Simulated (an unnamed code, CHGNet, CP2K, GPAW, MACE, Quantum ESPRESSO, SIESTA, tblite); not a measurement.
**SIESTA on rutile SnO2, size series (72 atoms): settings against a plane-wave reference**

How do the settings of SIESTA change the result for rutile SnO2, size series (72 atoms)? A plane-wave run serves as the yardstick.

Program: SIESTA 5.4.2. Level of theory: the method is named at each step. Results are calculated unless marked as measured.

## 1. Starting point

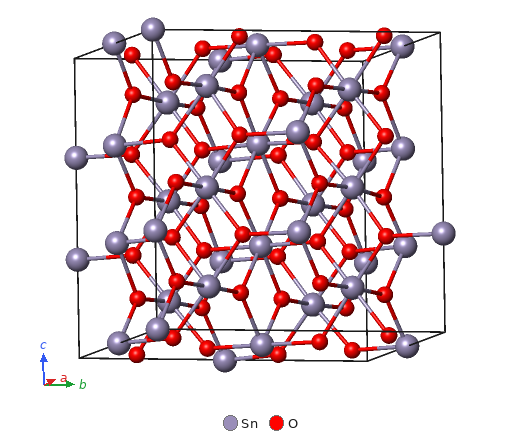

The cell as given, slightly off an axis (tin purple, oxygen red). Some periodic images of atoms are drawn too.

The cell holds 72 atoms: 24 Sn and 48 O. Cell: a = 9.474 Å, b = 9.474 Å, c = 9.558 Å, α = 90.0°, β = 90.0°, γ = 90.0°. It derives from SnO2 (rutile), repeated 2×2×3. Rutile SnO2 (cell 4.737, 4.737, 3.186, 90, 90, 90), 2 x 2 x 3 conventional cells; ideal positions. Then every atom was moved at random, 0.03 Å r.m.s. a Cartesian component.

The yardstick, on the same geometry:

| Property | Result |
| --- | --- |
| method | Kohn-Sham DFT, PBE, SSSP efficiency 1.3.0 pseudopotentials, plane waves (Quantum ESPRESSO 7.5); sssp-pbe-1.3.0-efficiency, cutoffs 60/480 Ry, Γ point |
| r.m.s. force component | 0.79 eV/Å |
| longest force | 3.548 eV/Å |
| pressure | 12.19 GPa |
| gap (highest filled to lowest empty level) | 1.191 eV |
| time | 97 s on 4 MPI ranks of Arm Neoverse V2, shared host |
| CPU time | 6.5 min |

## 2. PBE, DZP, shift 0.01 Ry, mesh 500 Ry

Method: Kohn-Sham DFT, PBE, PseudoDojo 0.4.1 norm-conserving pseudopotentials (converted to PSML), numerical atomic orbitals (DZP), diagonalisation.

The .psml files are PseudoDojo norm-conserving potentials that we converted to this format, checked against plane waves on the same files for H, C, O, Si, Ge and Ca alone.

The input, input.fdf:

```
SystemLabel cell
NumberOfAtoms 72
NumberOfSpecies 2
%block ChemicalSpeciesLabel
  1 50 Sn
  2 8 O
%endblock ChemicalSpeciesLabel
LatticeConstant 1.0 Ang
%block LatticeVectors
  9.47400 0.00000 0.00000
  0.00000 9.47400 0.00000
  0.00000 0.00000 9.55800
%endblock LatticeVectors
PAO.BasisSize DZP
PAO.EnergyShift 0.01 Ry
XC.Functional GGA
XC.Authors PBE
MeshCutoff 500 Ry
%block kgrid_Monkhorst_Pack
  1 0 0 0.0
  0 1 0 0.0
  0 0 1 0.0
%endblock kgrid_Monkhorst_Pack
SolutionMethod diagon
OccupationFunction FD
ElectronicTemperature 580 K
SCF.Mixer.Method Pulay
SCF.Mixer.Weight 0.15
SCF.Mixer.History 8
SCF.Mix Hamiltonian
MaxSCFIterations 300
SCF.DM.Tolerance 1e-04
SCF.H.Tolerance 1.0e-3 eV
WriteForces T
Write.HirshfeldPop T
Write.VoronoiPop T
Write.DM F
Write.H F
XML.Write F
AtomicCoordinatesFormat Fractional
%block AtomicCoordinatesAndAtomicSpecies
  0.99483 0.00434 0.99979 1
  0.24738 0.24789 0.16772 1
  0.15146 0.15925 0.99825 2
  0.35040 0.35089 0.00220 2
  0.09704 0.40261 0.16250 2
  0.40722 0.09616 0.16034 2
  0.99923 0.00050 0.32872 1
  0.25062 0.25107 0.50183 1
  0.15555 0.15073 0.32948 2
  0.34487 0.34619 0.32976 2
  0.09883 0.40424 0.50275 2
  0.40473 0.09797 0.49937 2
  0.00497 0.99997 0.66810 1
  0.25711 0.25059 0.83026 1
  0.15439 0.15168 0.66613 2
  0.34284 0.34553 0.66477 2
  0.09564 0.39674 0.83040 2
  0.39869 0.09311 0.84142 2
  0.00557 0.50419 0.99740 1
  0.24354 0.74807 0.16245 1
  0.15139 0.65015 0.00395 2
  0.35036 0.85299 0.00105 2
  0.09428 0.90292 0.16715 2
  0.39758 0.59861 0.16505 2
  0.99940 0.49933 0.32860 1
  0.25133 0.75149 0.49586 1
  0.14975 0.65392 0.33106 2
  0.34072 0.85282 0.33064 2
  0.09779 0.90501 0.49694 2
  0.40259 0.59756 0.49981 2
  0.99757 0.50072 0.66255 1
  0.25144 0.75401 0.83368 1
  0.15906 0.65937 0.66771 2
  0.34748 0.84913 0.66138 2
  0.09764 0.90742 0.83375 2
  0.40821 0.60195 0.83275 2
  0.50355 0.00246 0.00103 1
  0.75041 0.25002 0.16883 1
  0.65353 0.14986 0.00575 2
  0.84352 0.34526 0.99509 2
  0.59375 0.40315 0.16445 2
  0.90173 0.09826 0.16942 2
  0.50535 0.00064 0.33506 1
  0.74965 0.24910 0.49947 1
  0.65654 0.15209 0.34101 2
  0.84607 0.34554 0.33419 2
  0.59397 0.39782 0.49514 2
  0.90394 0.10054 0.50057 2
  0.49955 0.99986 0.66062 1
  0.75059 0.25411 0.83832 1
  0.65399 0.15008 0.66746 2
  0.84549 0.34047 0.66652 2
  0.59508 0.40745 0.83226 2
  0.90694 0.09494 0.83444 2
  0.50300 0.49920 0.00044 1
  0.74909 0.74954 0.16982 1
[... 12 atom lines left out ...]
  0.65240 0.64857 0.66416 2
  0.84911 0.84514 0.66690 2
  0.59868 0.90195 0.83484 2
  0.89681 0.59361 0.82828 2
%endblock AtomicCoordinatesAndAtomicSpecies
```

Command:

```bash
$ OMP_NUM_THREADS=1 mpirun -np 2 siesta < input.fdf > output.txt
```

The log of the run:

```text
Version         : 5.4.2
reinit: System Name:
reinit: System Label: cell
initatom: Reading input for the pseudopotentials and atomic orbitals ----------
Species number:   1 Atomic number:   50 Label: Sn
Species number:   2 Atomic number:    8 Label: O
Ground state valence configuration (from tables):   5s02  5p02  5d00  4f00
Ground state valence configuration (from tables):   2s02  2p04  3d00  4f00
---- Processing specs for species: Sn
GGA--PBE XC_GGA_X_PBE--XC_GGA_C_PBE pb
Semicore shell(s) with 10 electrons included in the valence for Sn
---- Processing specs for species: O
GGA--PBE XC_GGA_X_PBE--XC_GGA_C_PBE pb
Semicore shell(s): 4d
Fallback to non-perturbative polarization scheme for Sn
Please see the manual if this is not desired in principle
Sn pseudopotential only contains V_ls up to l=2 -- lmxkb reset.
O pseudopotential only contains V_ls up to l=2 -- lmxkb reset.
Using PAO.SplitTailNorm
%block ChemicalSpeciesLabel
    1   50 Sn                      # Species index, atomic number, species label
    2    8 O                       # Species index, atomic number, species label
%endblock ChemicalSpeciesLabel
%block PAO.Basis                 # Define Basis set
Sn                    4                    # Species label, number of l-shells
 n=5   0   2                         # n, l, Nzeta
   5.669      4.110
   1.000      1.000
 n=5   1   2                         # n, l, Nzeta
   7.445      5.490
   1.000      1.000
 n=4   2   1                         # n, l, Nzeta
   3.320
   1.000
 n=5   2   1                         # n, l, Nzeta
   7.445
   1.000
O                     2                    # Species label, number of l-shells
 n=2   0   2                         # n, l, Nzeta
   3.532      2.299
   1.000      1.000
 n=2   1   2 P   1                   # n, l, Nzeta, Polarization, NzetaPol
   4.300      2.782
   1.000      1.000
%endblock PAO.Basis
coor:   Atomic-coordinates input format  =     Fractional
siesta: System type = bulk
initatomlists: Number of atoms, orbitals, and projectors:     72  1056  1056
siesta: ******************** Simulation parameters ****************************
Total number of electrons:   624.000000
Total ionic charge:   624.000000
 Kpoints in:            1 . Kpoints trimmed:            1
siesta: k-grid: Number of k-points = 1
siesta: k-points from Monkhorst-Pack grid
siesta: k-cutoff (effective) =     4.737 Ang
siesta: k-point supercell and displacements
siesta: k-grid:     1     0     0      0.000
siesta: k-grid:     0     1     0      0.000
siesta: k-grid:     0     0     1      0.000
                     ====================================
                        Single-point calculation
                     ====================================
outcell: Unit cell vectors (Ang):
        9.474000    0.000000    0.000000
        0.000000    9.474000    0.000000
        0.000000    0.000000    9.558000
outcell: Cell vector modules (Ang)   :    9.474000    9.474000    9.558000
outcell: Cell angles (23,13,12) (deg):     90.0000     90.0000     90.0000
outcell: Cell volume (Ang**3)        :    857.8943
Gamma-point calculation with interaction between periodic images
Gamma-point calculation with interaction between periodic images
Some features might not work optimally:
Some features might not work optimally:
e.g. DM initialization from atomic data
e.g. DM initialization from atomic data
new_DM -- step:     1
Initializing Density Matrix...
Attempting to read DM from file... Failed...
DM filled with atomic data:
InitMesh: MESH = 128 x 128 x 144 = 2359296
InitMesh: Mesh cutoff (required, used) =   500.000   504.493 Ry
stepf: Fermi-Dirac step function
        iscf     Eharris(eV)        E_KS(eV)     FreeEng(eV)     dDmax    Ef(eV) dHmax(eV)
   scf:    1   -72725.323647   -72953.183522   -72953.183522  1.764907 -6.090119  8.125087
   scf:    2   -73037.094211   -72998.624362   -72998.624362  0.077940 -5.989764  4.889593
   scf:    3   -73035.875468   -73025.531697   -73025.531707  0.161429 -5.351952  1.780519
   scf:    4   -73026.116154   -73026.049307   -73026.049359  0.059759 -5.568772  1.213539
   scf:    5   -73026.301837   -73026.183811   -73026.183882  0.005264 -5.544932  0.902942
   scf:    6   -73026.368175   -73026.318161   -73026.318334  0.013164 -5.498459  0.033140
[...]
scf:   10   -73026.319563   -73026.319552   -73026.319757  0.000272 -5.487296  0.002054
   scf:   11   -73026.319551   -73026.319552   -73026.319758  0.000043 -5.487053  0.001122
   scf:   12   -73026.319553   -73026.319552   -73026.319758  0.000034 -5.486970  0.000265
SCF Convergence by DM+H criterion
max |DM_out - DM_in|         :     0.0000343775
max |H_out - H_in|      (eV) :     0.0002650173
SCF cycle converged after 12 iterations
Using DM_out to compute the final energy and forces
siesta: E_KS(eV) =           -73026.3196
siesta: E_KS - E_eggbox =    -73026.3196
siesta: Atomic forces (eV/Ang):
     1    1.053470   -0.308110    0.485855
     2    1.030506   -0.214920   -1.270316
     3   -0.376517   -0.382261   -0.031444
     4   -0.643695   -0.498195   -0.407289
     5   -0.196501    0.032046    0.293012
     6   -0.696129    0.889928    1.644431
[...]
70    0.467423    0.676568   -0.021977
    71   -0.083666    0.118415   -0.849404
    72    1.049031   -0.813703    0.483733
----------------------------------------
   Tot   -0.024778    0.003732    0.005323
----------------------------------------
   Max    3.198036
   Res    0.861647    sqrt( Sum f_i^2 / 3N )
----------------------------------------
   Max    3.198036    constrained
Stress tensor Voigt[x,y,z,yz,xz,xy] (kbar):     -151.50     -152.78     -226.64        2.62       -9.35        0.06
(Free)E + p*V (eV/cell)   -72931.5582
Target enthalpy (eV/cell)   -73026.3198
siesta: Program's energy decomposition (eV):
siesta: Ebs     =    -11331.064788
siesta: Eions   =     87838.072931
siesta: Ena     =      7087.104815
siesta: Ekin    =     45768.018773
siesta: Enl     =    -18300.888023
siesta: DEna    =       168.942916
siesta: DUscf   =        38.374101
siesta: Ex      =    -18776.638912
siesta: Ec      =     -1173.160291
siesta: Exc     =    -19949.799203
siesta: Eharris =    -73026.319553
siesta: Etot    =    -73026.319552
siesta: FreeEng =    -73026.319758
siesta: Final energy (eV):
siesta:  Band Struct. =  -11331.064788
siesta:       Kinetic =   45768.018773
siesta:       Hartree =   15987.523773
siesta:         Exch. =  -18776.638912
siesta:         Corr. =   -1173.160291
siesta:   Exch.-corr. =  -19949.799203
siesta:  Ion-electron =  -74638.917042
siesta:       Ion-ion =  -40193.145853
siesta:         Total =  -73026.319552
siesta:         Fermi =      -5.486970
siesta: Stress tensor (static) (eV/Ang**3):
siesta:    -0.094556    0.000036   -0.005835
siesta:     0.000036   -0.095361    0.001637
siesta:    -0.005835    0.001637   -0.141458
siesta: Cell volume =        857.894309 Ang**3
siesta: Pressure (static):
siesta:                Solid            Molecule  Units
siesta:           0.00120304          0.00104192  Ry/Bohr**3
siesta:           0.11045834          0.09566480  eV/Ang**3
siesta:         176.97377895        153.27191260  kBar
    Orbital volume contribution        =          32.587410 eV
    (Free)E + p_basis*V_orbitals       =      -72993.732348 eV
    (Free)Eharris+ p_basis*V_orbitals  =      -72993.732349 eV
Hirshfeld Atomic Populations:
Atom #   charge [q] valence [e]  Species
     1     0.554538   13.445462  Sn
     2     0.549950   13.450050  Sn
     3    -0.284238    6.284238  O
     4    -0.287720    6.287720  O
     5    -0.277055    6.277055  O
     6    -0.287207    6.287207  O
     7     0.555708   13.444292  Sn
     8     0.567887   13.432113  Sn
     9    -0.277472    6.277472  O
    10    -0.279093    6.279093  O
[...]
13     0.562149   13.437851  Sn
    14     0.554601   13.445399  Sn
[...]
--------------------
 Total    -0.000009
Voronoi Atomic Populations:
Atom #   charge [q] valence [e]  Species
[...]
62     0.629017   13.370983  Sn
[...]
67     0.629746   13.370254  Sn
    68     0.620894   13.379106  Sn
[...]
70    -0.294135    6.294135  O
    71    -0.332490    6.332490  O
    72    -0.298537    6.298537  O
--------------------
 Total    -0.000009
```

Banners, paths, timers and routine set-up lines are dropped from the logs unmarked, and long logs keep their key lines alone; longer cuts are marked.

Against the reference:

* r.m.s. force component: 0.8617 eV/Å
* r.m.s. difference of force components: 87.45 meV/Å
* longest difference of force vectors: 379.3 meV/Å
* force difference over r.m.s. force: 11.07 %
* slope of forces against the reference's: 1.089
* correlation of force components: 0.9981
* gap (highest filled to lowest empty level): 0.9196 eV
* gap difference: -0.2712 eV
* pressure: 17.7 GPa
* pressure difference: 5.508 GPa

This run lies far from the reference in forces at the same functional.

Length of the force difference by element (eV/Å):

```tsv
element	atoms	mean	most
O	48	0.12	0.29
Sn	24	0.16	0.38
```

Levels nearest the highest filled one (eV from it): -0.80, -0.75, -0.73, -0.72, -0.70, -0.70, -0.65, -0.61, -0.59, -0.53, -0.52, 0.00, 0.92, 4.07, 4.10, 4.14, 4.20, 4.40, 4.41, 4.55, 4.60, 4.70, 4.76, 4.80.

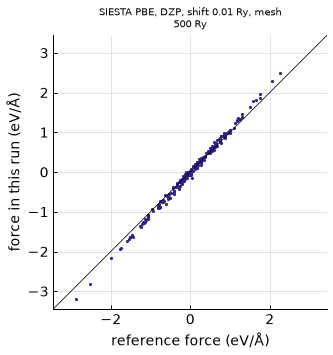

Force components against those of the reference; the line marks equality.

The surroundings of Sn43, which bears the longest force, nearest first, numbered as they follow in the input and with coordinates relative to it.

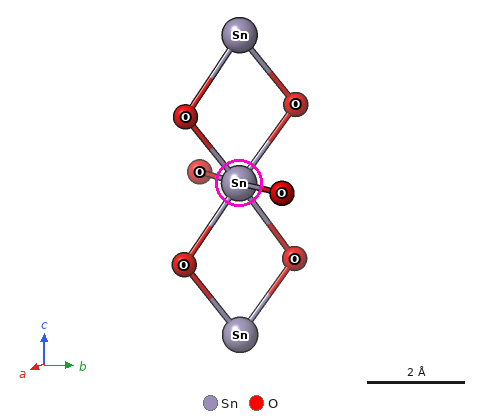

The atoms of the table, within 3.2 Å (arrows a, b, c point along x, y, z); some may hide others; the central atom is ringed.

```tsv
atom	x	y	z	distance (Å)	bonds	Hirshfeld charge (e)	Fx	Fy	Fz (eV/Å)
Sn43	0.00	0.00	0.00	0.00	6	0.56	-2.16	0.71	-3.20
O65	0.82	-0.90	1.47	1.91	3	-0.27	1.86	-1.92	2.48
O45	1.43	1.43	0.06	2.03	3	-0.28	-0.24	-0.24	-1.59
O12	-0.95	0.92	1.57	2.06	3	-0.28	-0.55	0.64	-0.29
O59	0.83	-0.92	-1.64	2.06	3	-0.28	0.98	-0.76	0.93
O28	-1.56	-1.40	-0.04	2.10	3	-0.29	0.19	-0.01	-0.38
O6	-0.93	0.90	-1.67	2.11	3	-0.29	-0.70	0.89	1.64
Sn49	-0.05	-0.01	3.11	3.11	6	0.56	0.27	-0.05	2.29
Sn37	-0.02	0.02	-3.19	3.19	6	0.54	-0.11	-0.86	-0.90
```

Forces lie 11 % from the reference's.

## 3. PBE, SZP, shift 0.01 Ry, mesh 500 Ry

Method: Kohn-Sham DFT, PBE, PseudoDojo 0.4.1 norm-conserving pseudopotentials (converted to PSML), numerical atomic orbitals (SZP), diagonalisation.

input.fdf, as its differences from that of step 2:

```diff
@@ -13,3 +13,3 @@
 %endblock LatticeVectors
-PAO.BasisSize DZP
+PAO.BasisSize SZP
 PAO.EnergyShift 0.01 Ry
```

The log of the run:

```text
Version         : 5.4.2
reinit: System Name:
reinit: System Label: cell
initatom: Reading input for the pseudopotentials and atomic orbitals ----------
Species number:   1 Atomic number:   50 Label: Sn
Species number:   2 Atomic number:    8 Label: O
Ground state valence configuration (from tables):   5s02  5p02  5d00  4f00
[... lines left out ...]
        iscf     Eharris(eV)        E_KS(eV)     FreeEng(eV)     dDmax    Ef(eV) dHmax(eV)
[... lines left out ...]
SCF Convergence by DM+H criterion
[... lines left out ...]
SCF cycle converged after 12 iterations
[... lines left out ...]
   Max    3.293172
[... lines left out ...]
   Max    3.293172    constrained
Stress tensor Voigt[x,y,z,yz,xz,xy] (kbar):     -167.15     -168.42     -264.74        2.65       -9.39        0.13
[... lines left out ...]
siesta: FreeEng =    -73016.618880
[... lines left out ...]
siesta:         Fermi =      -5.337484
[... lines left out ...]
siesta:           0.12489283          0.11015766  eV/Ang**3
siesta:         200.10036698        176.49203151  kBar
    Orbital volume contribution        =          26.965669 eV
    (Free)E + p_basis*V_orbitals       =      -72989.653211 eV
    (Free)Eharris+ p_basis*V_orbitals  =      -72989.653210 eV
Hirshfeld Atomic Populations:
Atom #   charge [q] valence [e]  Species
     1     0.562979   13.437021  Sn
     2     0.558374   13.441626  Sn
     3    -0.288697    6.288697  O
     4    -0.292033    6.292033  O
     5    -0.281325    6.281325  O
[...]
7     0.564304   13.435696  Sn
[...]
--------------------
 Total    -0.000019
Voronoi Atomic Populations:
Atom #   charge [q] valence [e]  Species
[...]
67     0.636770   13.363230  Sn
    68     0.628714   13.371286  Sn
[...]
71    -0.336818    6.336818  O
    72    -0.302611    6.302611  O
--------------------
 Total    -0.000019
```

Against the reference:

```
r.m.s. force component                           : 0.8901 eV/Å
r.m.s. difference of force components            : 108.8 meV/Å
longest difference of force vectors              : 478.6 meV/Å
force difference over r.m.s. force               : 13.77 %
slope of forces against the reference's          : 1.125
correlation of force components                  : 0.9987
gap (highest filled to lowest empty level) : 0.8416 eV
gap difference                                   : -0.3492 eV
pressure                                         : 20.01 GPa
pressure difference                              : 7.821 GPa
```

This is a coarse setting, run to see what it loses.

Against the first run (11 %), the force difference from the reference is 14 %, with 768 basis functions against 1056: the smaller basis costs accuracy.

## 4. Side by side

Differences are against the plane-wave reference, forces as r.m.s. over components; share is that over the reference's r.m.s. force, slope the least-squares factor from reference forces to these. Total energies of different programs have different zeros and aren't compared.

```tsv
run	Δ force, r.m.s. (meV/Å)	share (%)	slope	Δ pressure (GPa)	Δ gap (eV)	cores	CPU time	memory (GiB)
reference	-	-	-	-	-	4	6.5 min	2.9
SIESTA PBE, DZP, shift 0.01 Ry, mesh 500 Ry	87.5	11.1	1.089	5.51	-0.271	2	-	-
SIESTA PBE, SZP, shift 0.01 Ry, mesh 500 Ry (coarse)	109	13.8	1.125	7.82	-0.349	2	-	-
```

Rows marked coarse were listed beforehand as settings not expected to be converged; some can still land near the reference.

CPU time is summed over cores on a shared host, where runs went side by side, so it is rough. Memory under MPI is the largest rank's times the ranks.

A second geometry, displaced anew (every atom was moved at random, 0.06 Å r.m.s. a Cartesian component), gives an energy difference that all programs can be tested on. The reference puts it at 106.8 meV/atom.

```tsv
run	energy less the first geometry's (meV/atom)	error (meV/atom)	force share at the second geometry (%)
SIESTA PBE, DZP, shift 0.01 Ry, mesh 500 Ry	114.9	8.08	10.1
SIESTA PBE, SZP, shift 0.01 Ry, mesh 500 Ry	118.5	11.8	13.2
```

## 5. Results

```yaml
nearest_in_forces: SIESTA PBE, DZP, shift 0.01 Ry, mesh 500 Ry, 11 %
```

What this shows: The PBE run in local orbitals, coarse settings apart, differs by 11 % (SIESTA PBE, DZP, shift 0.01 Ry, mesh 500 Ry); basis, grid and potentials can all enter. Runs with settings chosen to be coarse differ by 14 % (SIESTA PBE, SZP, shift 0.01 Ry, mesh 500 Ry), their programs' other errors included. SIESTA PBE, SZP, shift 0.01 Ry, mesh 500 Ry stiffens the forces by a factor of 1.13 while following their directions (correlation 0.999); the slopes of the 2 SIESTA runs lie between 1.09 and 1.13. At the same functional, gaps differ from the reference's 1.19 eV by between -0.35 and -0.27 eV. These are spacings on the run's k-points, which needn't hold the band edges. In pressure, SIESTA PBE, SZP, shift 0.01 Ry, mesh 500 Ry misses by +7.8 GPa, at the same functional. The energy difference between the two geometries, 107 meV/atom in the reference, is met best by SIESTA PBE, DZP, shift 0.01 Ry, mesh 500 Ry (+8.08) and worst by SIESTA PBE, SZP, shift 0.01 Ry, mesh 500 Ry (coarse) (+11.8). The reference's pressure holds the uncorrected Pulay stress of its 60 Ry basis, so small pressure differences, and their order, may be the reference's own error. The reference's stress is far from hydrostatic: its diagonal is 10.8, 10.9, 14.9 GPa, compression counted positive. The reference's pressure of 12 GPa says that the cell would expand at this level of theory. The electronic-structure runs sample only Γ, in a cell whose shortest periodic width is 9 Å.

[Also dropped from logs without a mark: logging warnings of Python, and SIESTA's first energy breakdown and zero terms.]

[Logs are printed without paths, hosts, clocks, repeated set-up lines and the standing remarks that a program may print on its own settings, such as how far it seeks lower states.]

[Hosts, paths, dates, database ids (printed as entryN), source tags and the programs' standing remarks are cut or masked in the printed files.]
